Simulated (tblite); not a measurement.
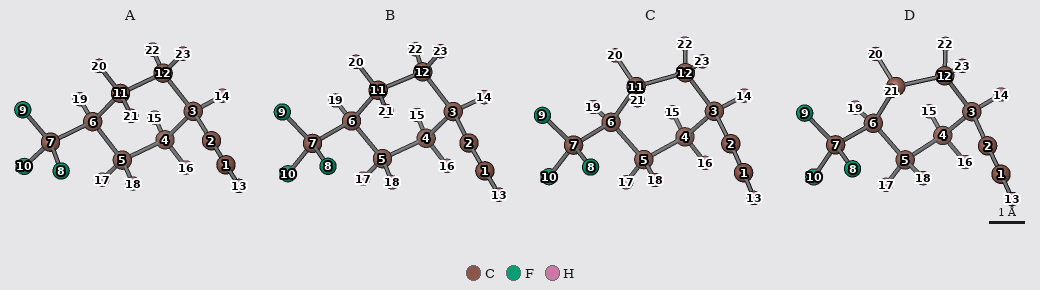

4 geometries from one relaxation of C9H11F3, in shuffled order. The picture is a ball-and-stick view, seen face on.

Computed with GFN2-xTB geometry optimisation, gas phase (tblite 0.8.0). 

Put them in the order of the run, from the start to the converged end.

D, C, B, A. They are steps 0, 16, 27, 90, at +21.5 kcal/mol, +5.40 kcal/mol, +1.73 kcal/mol relative to the last. The atom that moves furthest after the best rigid fit is H21 (0.92 Å). Largest moves by element: H 0.92 Å, F 0.45 Å, C 0.34 Å. Near-neighbour distances that change, for instance: C6–C11 1.487 → 1.531 Å, C11–C12 1.484 → 1.525 Å, C7–F10 1.385 → 1.345 Å, C7–F8 1.378 → 1.341 Å. Bond angles that change, for instance: C3–C4–C5 103.4° → 110.9°, C6–C11–C12 117.5° → 110.1°, C3–C12–C11 117.1° → 110.8°. After 90 geometry steps the energy has fallen by 21.5 kcal/mol. Cost: 0.71 s on 1 thread of Arm Neoverse V2, with other jobs on the host.
